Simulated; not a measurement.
## 1T-BiSI bilayer (AA) in a perpendicular field

Aim: how the 1T-BiSI bilayer (AA) screens a field along its normal, and what the field does to its bands. A positive field points along +c.

Calculated with an electronic-structure code; plane-wave DFT, PBEsol-D3(BJ), built-in PAW, in the first sound run; inputs show where later runs differ.

## 1. Starting point

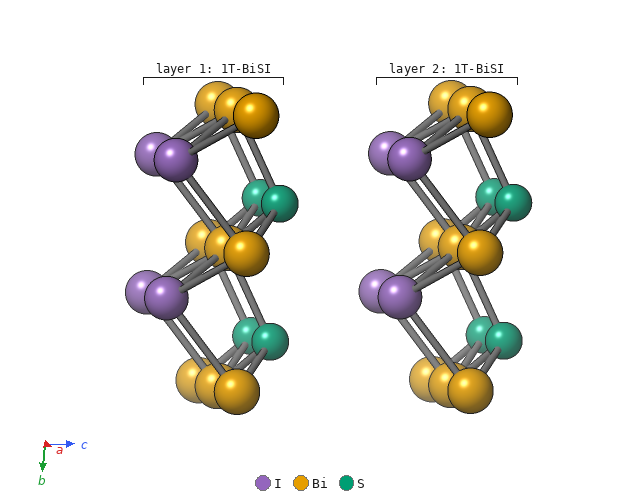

The starting structure, seen from the side, with the c axis across the page (iodine purple, bismuth orange, sulfur teal). 2×2×1 cells are drawn. Some periodic images of atoms are drawn too.

The cell holds 6 atoms: 2 I, 2 Bi and 2 S. Cell: a = 4.237 Å, b = 4.237 Å, c = 49.193 Å, α = 90.0°, β = 90.0°, γ = 120.0°. Regions: layer 1: 1T-BiSI, 3 atoms (1 I, 1 Bi and 1 S); layer 2: 1T-BiSI, 3 atoms (1 I, 1 Bi and 1 S). Vacuum lies along c.

## 2. Relaxation

The starting cell is a guess, so the in-plane lattice and the atoms are relaxed first, with the slab cut off from its images along the normal.

The input, input.yaml:

```yaml
crystal:
  lattice:
    - [4.237, 0.0, 0.0]
    - [-2.1185, 3.6693496358, 0.0]
    - [0.0, 0.0, 49.1925760177]
  atoms:
    - { symbol: I, position: [0.6666666667, 0.3333333333, 0.4075818268] }
    - { symbol: Bi, position: [0.0, 0.0, 0.4451721563] }
    - { symbol: S, position: [0.3333333333, 0.6666666667, 0.4679829737] }
    - { symbol: I, position: [0.6666666667, 0.3333333333, 0.5320170263] }
    - { symbol: Bi, position: [0.0, 0.0, 0.5696073558] }
    - { symbol: S, position: [0.3333333333, 0.6666666667, 0.5924181732] }
  periodic: [true, true, false]
kpoints:
  mp_grid: { grid: [12, 12, 1] }
hamiltonian:
  xc: pbesol
  dispersion: d3bj
scf:
  occupations: { method: fermi_dirac, width: 0.05 }
  convergence: { dr2_threshold: 1.0e-09 }
relax:
  f_tol: 0.004
  max_steps: 90
  cell: {}
output:
  write_potential: true
  write_density: true
  volumetric_format: npy
```

Started as:

```
dft run input.yaml --threads 4 --pin off --max-ram 6144MiB --backend cpu --events-out ev --progress --plain --runs-dir out
```

Numbers of over 12 decimals in the logs are rounded to 6 here.

Output:

```text
Warning: relax.cell: scf.convergence.dr2_threshold = 1e-9 eV is looser than the 1.64597105364e-10 eV advised for a relaxation that steers and ends on the stress (1e-10 eV for each atom of the cell: 6, times the square of relax.cell.stress_2d_tol = 0.05 N/m over 19.1 Å (the atoms' height at the walk's start and 5 Å past either face), 2.619e-2 GPa, over a crystal's default 0.05). What an SCF threshold leaves in a stress goes as its square root, and in the free energy as the threshold itself, and one threshold admits the most on a small cell: [figures from the program's tests cut] Set scf.convergence.dr2_threshold to 1.64597105364e-10 eV or tighter. [rest of the remark cut]
Engine: dft, x86_64-unknown-linux-gnu
Pseudopotentials: kind: paw
Pseudopotential: I, paw, valence charge 17, recommended cutoff 420 eV (normal), I.paw
Pseudopotential: Bi, paw, valence charge 15, recommended cutoff 420 eV (normal), Bi.paw
Pseudopotential: S, paw, valence charge 6, recommended cutoff 420 eV (normal), S.paw
Functional definition: PBEsol
  exchange = pbesol_x
  correlation = pbesol_c
Crystal: 6 atoms, lattice volume = 764.799 Å³
Basis set: ecut = 420 eV, 14871 PW (Γ), exchange–correlation on 60×60×720 points (8 copies of the dense FFT grid, shifted against one another)
Bands: 46, of which v1, the nominal top of the filled ones, is band 38 counted from 1 (37 counted from 0)
Symmetry: 6 space group operations
Space group: P3m1 (ITA 156), of the structure as read, at distance tolerance 9.1e-5 Å
k-points: 19 of 144 (time reversal used)
Non-local potential: I, projectors of the file, l = 0: 2, l = 1: 2, l = 2: 2, l = 3: 2
Non-local potential: Bi, projectors of the file, l = 0: 2, l = 1: 2, l = 2: 2, l = 3: 2
Non-local potential: S, projectors of the file, l = 0: 2, l = 1: 2, l = 2: 2
PAW form: soft (Blöchl's): semilocal exchange-correlation on the pseudo side does not see the compensation charge
PAW frozen core: I, regenerated for the run's functional, and the local potential with it (the file was generated under x = pbe(κ = 0.804, μ = 0.219515), c = pbe(β = 0.066725))
PAW frozen core: Bi, regenerated for the run's functional, and the local potential with it (the file was generated under x = pbe(κ = 0.804, μ = 0.219515), c = pbe(β = 0.066725))
PAW frozen core: S, regenerated for the run's functional, and the local potential with it (the file was generated under x = pbe(κ = 0.804, μ = 0.219515), c = pbe(β = 0.066725))
PAW one-centre angular grid: I, 590 points (default); XC on 64 Gauss nodes
PAW one-centre angular grid: Bi, 590 points (default); XC on 64 Gauss nodes
PAW one-centre angular grid: S, 110 points (default); XC on 64 Gauss nodes
Initial density: superposition of atomic densities (neutral atoms: chi_scale 0, normalization atom), corrected by the library's trained network
Initial wavefunctions: pseudopotential atomic-orbital guess
Functional: x = pbesol(κ = 0.804, μ = 0.123457), c = pbesol(β = 0.046)
SCF iter   1: F=—  HF=-41121.813459 eV  |F-HF|=—  |Δ(HF+E_count)|=         —  Δρ=1.69e-3  dr2=1.24e-1  ethr=1.77e-3  ⟨swp⟩=21.3  Hψ=6439  notcnv=0  defer=4
preconditioner: auto → Resta (q_TF=auto, 1.857 Å⁻¹)  ε∞=1.8  [insulator: Δε(μ)=1.266 eV  Ē_g=9.204 eV  σ=0.050 eV  W_gap=1.00  n_scr=94 (ndim 8)  ℏωp=8.1 eV  f_vac=0.741  D(μ)=0.00/eV (n_scr^D=0)  ε∞_Penn≈1.8  vacuum switching on, ρ_ref=6.1e-3 e/Å³]
SCF iter   2: F=—  HF=-41121.806782 eV  |F-HF|=—  |Δ(HF+E_count)|=   6.68e-3  Δρ=1.51e-3  dr2=1.66e-1  ethr=1.63e-4  ⟨swp⟩=4.6  Hψ=1831  notcnv=0  defer=32
SCF iter   3: F=—  HF=-41121.793790 eV  |F-HF|=—  |Δ(HF+E_count)|=   1.30e-2  Δρ=7.30e-4  dr2=4.30e-2  ethr=1.63e-4  ⟨swp⟩=4.7  Hψ=1387  notcnv=0  defer=33
SCF iter   4: F=—  HF=-41121.789708 eV  |F-HF|=—  |Δ(HF+E_count)|=   4.08e-3  Δρ=2.77e-4  dr2=3.27e-3  ethr=5.66e-5  ⟨swp⟩=1.9  Hψ=1175  notcnv=0  defer=33
SCF iter   5: F=—  HF=-41121.789581 eV  |F-HF|=—  |Δ(HF+E_count)|=   1.27e-4  Δρ=9.60e-5  dr2=2.24e-4  ethr=4.31e-6  ⟨swp⟩=2.8  Hψ=1144  notcnv=0  defer=33
SCF iter   6: F=—  HF=-41121.789671 eV  |F-HF|=—  |Δ(HF+E_count)|=   9.04e-5  Δρ=8.91e-5  dr2=5.40e-4  ethr=2.95e-7  ⟨swp⟩=3.1  Hψ=1594  notcnv=0  defer=33
SCF iter   7: F=—  HF=-41121.789618 eV  |F-HF|=—  |Δ(HF+E_count)|=   5.27e-5  Δρ=2.05e-5  dr2=4.39e-6  ethr=2.95e-7  ⟨swp⟩=2.2  Hψ=1016  notcnv=0  defer=33
SCF iter   8: F=—  HF=-41121.789283 eV  |F-HF|=—  |Δ(HF+E_count)|=   3.35e-4  Δρ=9.13e-6  dr2=1.07e-6  ethr=5.78e-9  ⟨swp⟩=3.1  Hψ=1953  notcnv=0  defer=37
SCF iter   9: F=—  HF=-41121.789283 eV  |F-HF|=—  |Δ(HF+E_count)|=   7.67e-8  Δρ=3.37e-6  dr2=1.08e-7  ethr=1.41e-9  ⟨swp⟩=3.2  Hψ=1645  notcnv=0  defer=37
SCF iter  10: F=—  HF=-41121.789283 eV  |F-HF|=—  |Δ(HF+E_count)|=   8.16e-8  Δρ=1.73e-6  dr2=4.12e-8  ethr=1.43e-10  ⟨swp⟩=3.0  Hψ=1841  notcnv=0  defer=37
SCF iter  11: F=—  HF=-41121.789283 eV  |F-HF|=—  |Δ(HF+E_count)|=   9.26e-9  Δρ=5.72e-7  dr2=2.50e-9  ethr=5.42e-11  ⟨swp⟩=3.0  Hψ=1633  notcnv=0  defer=38
SCF iter  12: F=-41121.789283 eV  HF=-41121.789283 eV  |F-HF|=8.00e-11  |Δ(HF+E_count)|=   1.01e-9  Δρ=1.72e-7  dr2=5.42e-10  ethr=1.32e-12  ⟨swp⟩=12.4  Hψ=7060  notcnv=0
SCF 1 converged in 12 iterations: F = -41121.789283 eV  dr2 = 5.42e-10
  greatest PAW one-centre occupation: 0.999 electrons in one spin orbital (limit 2), on the I atom at site 3 (counted from 0), in its partial waves of l = 2
relax step   1: F+E_penalty+E_count = -41121.78928300 eV  Δ(F+E_penalty+E_count) = +0.000e0 eV  max|allowed force component| = 1.427e0 eV/Å  Δτ_max = 0.0000 Å  P = +1.793 N/m  Ω = 764.799 Å³  fix = [c, alpha, beta]  reactions: c +0.000 N/m  (12 SCF iters, accepted)
Crystal: 6 atoms, lattice volume = 762.477 Å³
Basis set: ecut = 420 eV, 14847 PW (Γ), exchange–correlation on 60×60×720 points (8 copies of the dense FFT grid, shifted against one another)
Initial density: handed on by an earlier stage of this run
Initial wavefunctions: those handed on with the density
iter 1 solved again at ethr=5.25e-4 eV; its pass at ethr=3.10e-3 eV (dr2=3.99e-1 eV) is discarded
SCF iter   1: F=—  HF=-41122.268526 eV  |F-HF|=—  |Δ(HF+E_count)|=         —  Δρ=2.90e-3  dr2=4.00e-1  ethr=5.25e-4  ⟨swp⟩=2.4  Hψ=5594  notcnv=0
preconditioner: auto → Resta (q_TF=auto, 1.858 Å⁻¹)  ε∞=1.8  [insulator: Δε(μ)=1.091 eV  Ē_g=8.923 eV  σ=0.050 eV  W_gap=1.00  n_scr=94 (ndim 8)  ℏωp=8.1 eV  f_vac=0.735  D(μ)=0.00/eV (n_scr^D=0)  ε∞_Penn≈1.8  vacuum switching on, ρ_ref=5.8e-3 e/Å³]
SCF iter   2: F=—  HF=-41122.361839 eV  |F-HF|=—  |Δ(HF+E_count)|=   9.33e-2  Δρ=4.16e-3  dr2=1.61e0  ethr=5.25e-4  ⟨swp⟩=5.5  Hψ=2294  notcnv=0  defer=24  recentre
[...]
SCF iter  10: F=—  HF=-41122.347053 eV  |F-HF|=—  |Δ(HF+E_count)|=   7.57e-8  Δρ=1.39e-6  dr2=1.12e-8  ethr=1.77e-10  ⟨swp⟩=2.9  Hψ=1417  notcnv=0  defer=25
SCF iter  11: F=—  HF=-41122.347053 eV  |F-HF|=—  |Δ(HF+E_count)|=   2.58e-8  Δρ=3.00e-7  dr2=1.82e-9  ethr=1.47e-11  ⟨swp⟩=3.0  Hψ=1633  notcnv=0  defer=24
SCF iter  12: F=-41122.347053 eV  HF=-41122.347053 eV  |F-HF|=2.18e-11  |Δ(HF+E_count)|=   2.70e-9  Δρ=1.09e-7  dr2=7.11e-10  ethr=1.32e-12  ⟨swp⟩=11.5  Hψ=6437  notcnv=0
SCF 3 converged in 12 iterations: F = -41122.347053 eV  dr2 = 7.11e-10
relax step   3: F+E_penalty+E_count = -41122.34705293 eV  Δ(F+E_penalty+E_count) = -1.308e-1 eV  max|allowed force component| = 1.288e-1 eV/Å  Δτ_max = 0.1645 Å  P = -1.779 N/m  Ω = 724.568 Å³  energy of the carried Pulay correction = +1.498e-3 eV  fix = [c, alpha, beta]  reactions: c -0.000 N/m  (12 SCF iters, accepted)
[...]
relax step   4: F+E_penalty+E_count = -41122.36021292 eV  Δ(F+E_penalty+E_count) = -1.316e-2 eV  max|allowed force component| = 3.324e-2 eV/Å  Δτ_max = 0.0138 Å  P = -1.104 N/m  Ω = 717.692 Å³  energy of the carried Pulay correction = +1.762e-3 eV  fix = [c, alpha, beta]  reactions: c -0.000 N/m  (9 SCF iters, accepted)
[...]
relax step   5: F+E_penalty+E_count = -41122.37104781 eV  Δ(F+E_penalty+E_count) = -1.083e-2 eV  max|allowed force component| = 2.923e-2 eV/Å  Δτ_max = 0.0654 Å  P = +0.073 N/m  Ω = 700.430 Å³  energy of the carried Pulay correction = +2.436e-3 eV  fix = [c, alpha, beta]  reactions: c +0.000 N/m  (11 SCF iters, accepted)
[...]
relax step   6: F+E_penalty+E_count = -41122.37117989 eV  Δ(F+E_penalty+E_count) = -1.321e-4 eV  max|allowed force component| = 1.304e-3 eV/Å  Δτ_max = 0.0083 Å  P = +0.008 N/m  Ω = 701.892 Å³  energy of the carried Pulay correction = +2.378e-3 eV  fix = [c, alpha, beta]  reactions: c +0.000 N/m  (9 SCF iters, accepted)
Initial wavefunctions: pseudopotential atomic-orbital guess (no wavefunctions were taken with the density)
iter 1 solved again at ethr=2.85e-6 eV; its pass at ethr=3.10e-3 eV (dr2=2.17e-3 eV) is discarded
SCF iter   1: F=—  HF=-41122.368906 eV  |F-HF|=—  |Δ(HF+E_count)|=         —  Δρ=4.23e-5  dr2=2.29e-6  ethr=2.85e-6  ⟨swp⟩=5.2  Hψ=9426  notcnv=0
eigensolver tolerance schedule: the retry pair's looser diagonalisation over-reported the residual by 945.31 of it (diagonalisation noise at 6.68 of the residual, at the tolerance the schedule requests for it); recorded, not acted on — ethr = c·dr2/N_el stays at c = 1.0e-1
preconditioner: auto → Resta (q_TF=auto, 1.884 Å⁻¹)  ε∞=1.9  [insulator: Δε(μ)=1.652 eV  Ē_g=8.988 eV  σ=0.050 eV  W_gap=1.00  n_scr=82 (ndim 8)  ℏωp=8.4 eV  f_vac=0.726  D(μ)=0.00/eV (n_scr^D=0)  ε∞_Penn≈1.9  vacuum switching on, ρ_ref=5.9e-3 e/Å³]
SCF iter   2: F=—  HF=-41122.368960 eV  |F-HF|=—  |Δ(HF+E_count)|=   5.37e-5  Δρ=2.02e-5  dr2=5.23e-7  ethr=3.01e-9  ⟨swp⟩=5.2  Hψ=2928  notcnv=0
SCF iter   3: F=—  HF=-41122.368961 eV  |F-HF|=—  |Δ(HF+E_count)|=   5.43e-7  Δρ=5.09e-6  dr2=1.65e-6  ethr=6.88e-10  ⟨swp⟩=2.7  Hψ=1545  notcnv=0  recentre
SCF iter   4: F=—  HF=-41122.368961 eV  |F-HF|=—  |Δ(HF+E_count)|=   1.18e-7  Δρ=3.14e-6  dr2=2.47e-7  ethr=6.88e-10  ⟨swp⟩=2.7  Hψ=1212  notcnv=0
SCF iter   5: F=—  HF=-41122.368961 eV  |F-HF|=—  |Δ(HF+E_count)|=   7.79e-9  Δρ=1.03e-6  dr2=5.99e-9  ethr=3.25e-10  ⟨swp⟩=1.8  Hψ=1132  notcnv=0
SCF iter   6: F=—  HF=-41122.368961 eV  |F-HF|=—  |Δ(HF+E_count)|=   1.93e-9  Δρ=4.01e-7  dr2=7.36e-9  ethr=7.89e-12  ⟨swp⟩=3.1  Hψ=1707  notcnv=0
SCF iter   7: F=-41122.368961 eV  HF=-41122.368961 eV  |F-HF|=4.87e-10  |Δ(HF+E_count)|=  5.68e-10  Δρ=1.76e-7  dr2=3.36e-10  ethr=1.32e-12  ⟨swp⟩=15.1  Hψ=7350  notcnv=0
SCF 7 converged in 7 iterations: F = -41122.368961 eV  dr2 = 3.36e-10
relax step   7: F+E_penalty+E_count = -41122.36896066 eV  Δ(F+E_penalty+E_count) = +2.219e-3 eV  max|allowed force component| = 1.031e-3 eV/Å  Δτ_max = 0.0000 Å  P = +0.004 N/m  Ω = 701.892 Å³  fix = [c, alpha, beta]  reactions: c +0.000 N/m  stress off target by 4.06e-3 N/m on what of the cell is left free  SCF on the basis re-selected at this cell (its energy is not comparable with the rows above)  (7 SCF iters)
basis re-selected at this cell: Δ(F+E_penalty+E_count) = +2.219e-3 eV, ΔP = -0.004 N/m vs the last step (what re-selecting the basis moved, of the pressure what is left beyond the Pulay correction that the steps carried, after the strain that the cell walked since its last selection, with what the two solves' SCF thresholds leave and, on support functions, any second-order correction that the steps lacked; it is no m [...]
WARN: The output density's exchange-correlation potential varies sharply where the density is thin. Do not read a vacuum level from v_tot or v_xc, or from such a field of the output density. On a cell that repeats whose density bears no net charge and no dipole along the vacuum's axis use v_es (v_loc + v_h of the components); under efield.dipole_correction with no amplitude use v_es + v_field, which holds any externa [...]
SCF converged after 7 iterations
Free energy (F): -41122.368961 eV
Harris-Foulkes:  -41122.368961 eV  (|F-HF|=4.87e-10)
Internal energy: -41122.368961 eV  (E = F + TS)
E sigma→0 (E₀):  -41122.368961 eV
Fermi energy:    -5.148065 eV
--- Per-component energies (eV) ---
  E_band       = -1976.524476
  E_kinetic    = 1193.848067
  E_local      = -311787.910651  (includes V_loc(G=0)·N_el)
  E_nonlocal   = 1007.927332
  E_hartree    = 154873.002245
  E_xc         = -748.228738
  E_vxc        = -720.749099  (∫ρ·V_xc dr)
  E_paw        = -31658.183633  (= ΣΔE_a)
  E_vpaw       = -1415.638819  (= ΣTr[D̂ρ^β])
  E_aug_tail   = -0.000889  (compensation charges beyond the density's cutoff)
  E_ewald      = 145997.730104
  E_disp       = -1.680486  (pairwise vdW)
  E_core_change = 1.127687  (= ΣΔE_core)
  E_smearing   = -0.000000  (= −TS)
  E_closure    = 0.000000  (closes the sum)
  Σ components = -41122.368961   (vs F -41122.368961, Δ=0.00e0)
--- Forces (eV/Å), atoms counted from 1 ---
  atom   1  I      0.00000000     0.00000000     0.00077208
  atom   2  Bi     0.00000000     0.00000000    -0.00015883
  atom   3  S      0.00000000    -0.00000000     0.00032030
  atom   4  I     -0.00000000     0.00000000     0.00016686
  atom   5  Bi     0.00000000     0.00000000    -0.00007028
  atom   6  S     -0.00000000    -0.00000000    -0.00103073
  max |Σ_I F_I| component: 6.01e-7 eV/Å
--- 2D stress c σ (N/m, compression-positive) ---
        0.004058       0.000000      -0.000000
        0.000000       0.004058      -0.000000
       -0.000000      -0.000000       0.000000
  P = ½ c Tr σ = 0.0041 N/m
--- Band table (eV; the first three rows and the last of 19) ---
  k-point 0: bands = [... 34 lower, -6.6355, -6.3916, -6.3916, -6.2952, -4.4028, -3.8963, -3.5121, -3.5121, ... 4 higher]
  k-point 1: bands = [... 34 lower, -6.6692, -6.4121, -6.3471, -6.1181, -4.2013, -3.8424, -3.4328, -3.3970, ... 4 higher]
  k-point 2: bands = [... 34 lower, -6.7710, -6.4807, -6.3445, -6.0581, -4.0961, -3.6724, -3.1237, -3.1184, ... 4 higher]
  k-point 18: bands = [... 34 lower, -7.2000, -7.1772, -7.0236, -6.3641, -3.0025, -2.9686, -2.3044, -2.2153, ... 4 higher]
  the weakly bound empty levels are not read free of the cell's end (no_gap_told)
--- Relaxed structure (6 steps of the walk, 6 accepted, 1 SCFs on fresh bases) ---
  F+E_penalty+E_count = -41122.36896066 eV   max|allowed force component| = 1.031e-3 eV/Å   (the final SCF, on the basis selected at the relaxed cell)
  cell:  # Å, volume = 701.8923 Å³
    - [4.059010, 0.0, 0]
    - [-2.029505, 3.515206, 0]
    - [0, 0, 49.1925760177]
  atoms:
    - { symbol: I, position: [0.666667, 0.333333, 0.399858] }
    - { symbol: Bi, position: [0, 0, 0.443960] }
    - { symbol: S, position: [0.333333, 0.666667, 0.471835] }
    - { symbol: I, position: [0.666667, 0.333333, 0.527736] }
    - { symbol: Bi, position: [0, 0, 0.571779] }
    - { symbol: S, position: [0.333333, 0.666667, 0.599612] }
```

Elapsed: 67 s, on 4 threads of Intel Xeon 6975P-C (Granite Rapids), shared host; peak memory 1.5 GiB; 4.3 min of CPU time.

Relaxation path:

```
step  energy less that of the first step (eV)  largest force component (eV/Å)  volume (Å³)
   1                                   0.0000                          1.4268       764.80
   2                                  -0.4269                          0.2749       762.48
   3                                  -0.5578                          0.1288       724.57
   4                                  -0.5709                          0.0332       717.69
   5                                  -0.5818                          0.0292       700.43
   6                                  -0.5819                          0.0013       701.89
  7*                                  -0.5797                          0.0010       701.89
```

Relaxation steps marked * repeat the geometry before them on a plane-wave basis chosen anew for their cell, so energy and pressure can jump there.

Forces are held to the 6 operations that the run works with; a distortion that breaks them can't arise in this run.

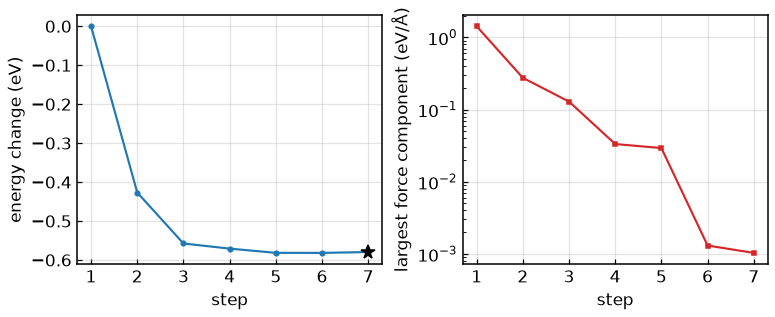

Energy and largest force along the relaxation. Stars mark steps on a basis chosen anew.

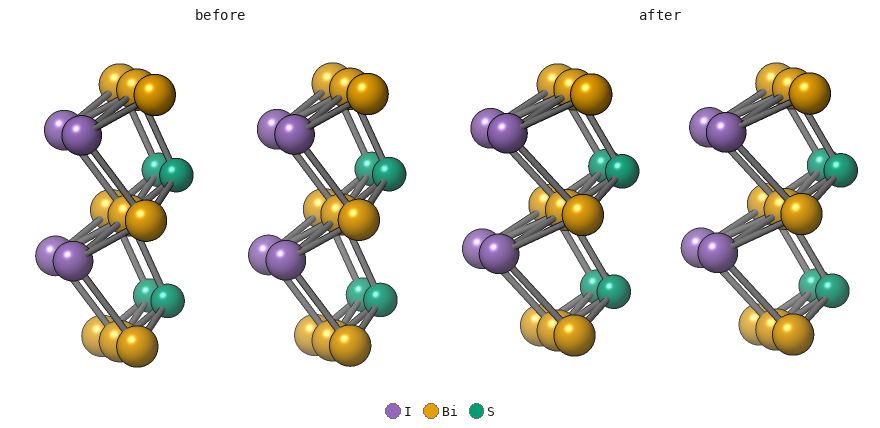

Before and after, at one scale.

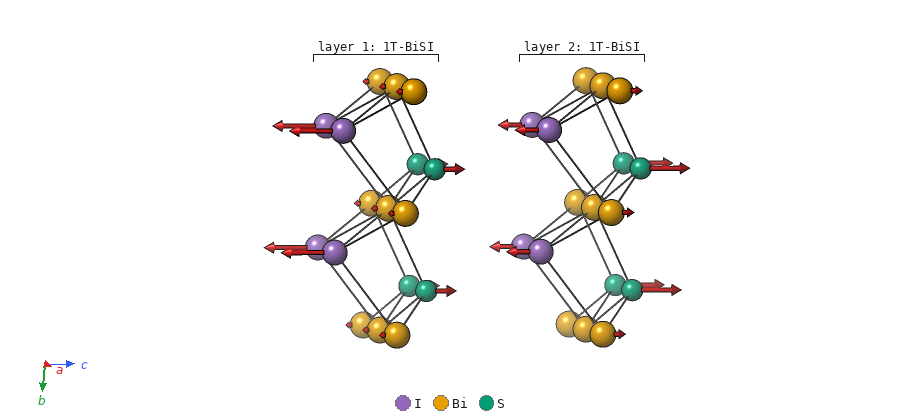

Displacements in the relaxation, exaggerated, measured against the changing cell; the longest in the cell stands for 0.38 Å. 2×2×1 cells are drawn. Some periodic images of atoms are drawn too.

```
cell as run  before  after  change
      a (Å)   4.237  4.059  -4.2 %
      b (Å)   4.237  4.059  -4.2 %
```

The atoms that moved most (Å, along periodic axes as changes of fractional coordinates times the final cell, across vacuum about the mean position):

```
atom     dx     dy      dz  length
  I1  0.000  0.000  -0.380   0.380
  S6  0.000  0.000   0.354   0.354
  I4  0.000  0.000  -0.211   0.211
  S3  0.000  0.000   0.189   0.189
 Bi5  0.000  0.000   0.107   0.107
 Bi2  0.000  0.000  -0.060   0.060
```

The relaxed structure:

```xyz
6
Lattice="4.0590 0.0000 0.0000 -2.0295 3.5152 0.0000 0.0000 0.0000 49.1926" Properties=species:S:1:pos:R:3
I     2.0295    1.1717   19.6700
Bi    0.0000    0.0000   21.8396
S     0.0000    2.3435   23.2108
I     2.0295    1.1717   25.9607
Bi    0.0000    0.0000   28.1273
S     0.0000    2.3435   29.4964
```

The lattice constant a goes from 4.237 to 4.059 Å.

(Part 1 of 3 ends here.)

[Logs are printed without paths, hosts, clocks, repeated set-up lines and the standing remarks that a program may print on its own settings, such as how far it seeks lower states.]

[Hosts, paths, dates, database ids (printed as entryN), source tags and the programs' standing remarks are cut or masked in the printed files.]

[Maps of the electrostatic potential energy from the program leave out the sawtooth potential of an applied field or a dipole correction, so their vacuum need not be flat; planar profiles and work functions include it.]
